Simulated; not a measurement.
# Counting the atoms in a cell of RbClO₃

RbClO₃ in the tetragonal space group P4/nmm, with a = 5.489 Å and c = 4.676 Å. This is the relaxed structure, by PBEsol.

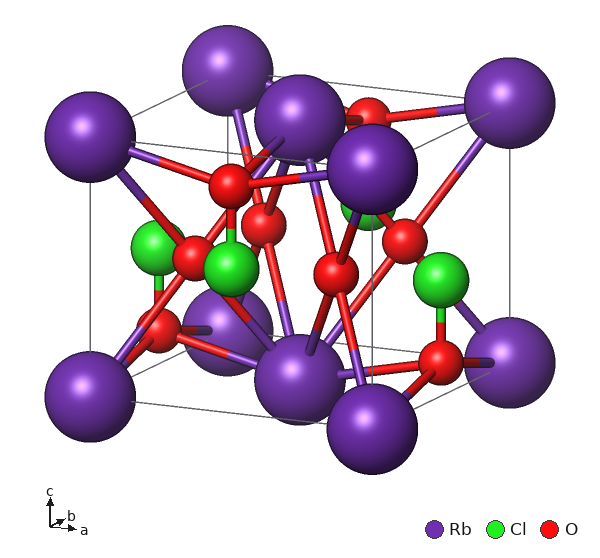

An atom on a face belongs half to this cell, one on an edge a quarter and one at a corner an eighth, since the neighbouring cells share it. That gives:

```
element        place  drawn  share of each  atoms
     Rb  at a corner      8            1/8      1
     Rb    on a face      2            1/2      1
     Cl    on a face      4            1/2      2
      O    on a face      4            1/2      2
      O       inside      4              1      4
```

So the cell holds 2 Rb, 2 Cl and 6 O, which is two formula units of RbClO₃.

Its volume is 140.89 Å³ and the atoms in it weigh 337.83 u, so the density is 337.83 × 1.6605 / 140.89 = 3.98 g/cm³.

This arrangement was built for the calculation; it isn't taken from a measured crystal.

Cost of the run (cell relaxation, PBEsol, RbClO3, 10 atoms, k-mesh 8×6×6, cutoff 1142.9 eV): 5.9 min of wall time on 4 threads of Arm Neoverse V2, shared host.
